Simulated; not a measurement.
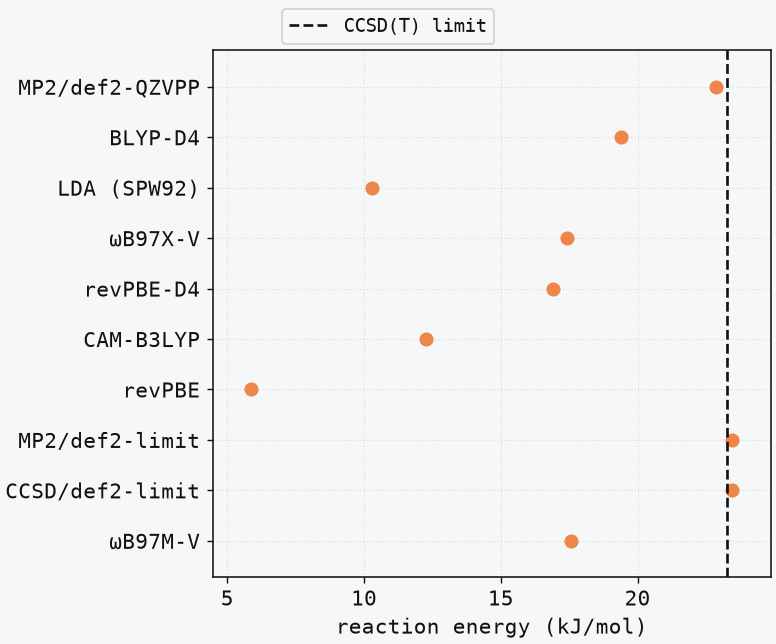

Electronic reaction energy of SnSi₂H₆O₂ ([SiH3][O][Sn][O][SiH3]) [singlet] + H₂O (O) → SnSiH₄O₂ ([OH][Sn][O][SiH3]) [singlet] + SiH₄O (O[SiH3]) (SMILES in brackets) at several levels (functionals in def2-TZVPP unless a basis is named), isolated molecules at PBE0-D4 triple-zeta geometries, minima by their frequencies, no zero-point or thermal terms. The line is frozen-core CCSD(T) at the basis limit (MP2 extrapolated from triple and quadruple zeta, plus CCSD(T) less MP2 in a smaller set). No dispersion term is added to CAM-B3LYP and revPBE. The distance of MP2/def2-QZVPP to the limit includes basis error. Core potentials past Kr.

Q: What do zero-point energy and temperature add?

A: Zero-point change 2.5 kJ/mol; at 298.15 K and 1 bar the CCSD(T) limit plus thermal terms gives an enthalpy of reaction of 22.1 and a free energy of 19.0 kJ/mol (harmonic PBE0-D4 modes, ideal gas).

Q: What range do the values span, the line included?

A: From 5.9 kJ/mol (revPBE) to 23.5 kJ/mol (MP2/def2-limit).

Note: outer-core shells are correlated without core-valence functions, which makes the correlated values less sure; spin-orbit coupling is left out, and with Sn it can shift these values; one conformer of each flexible molecule.
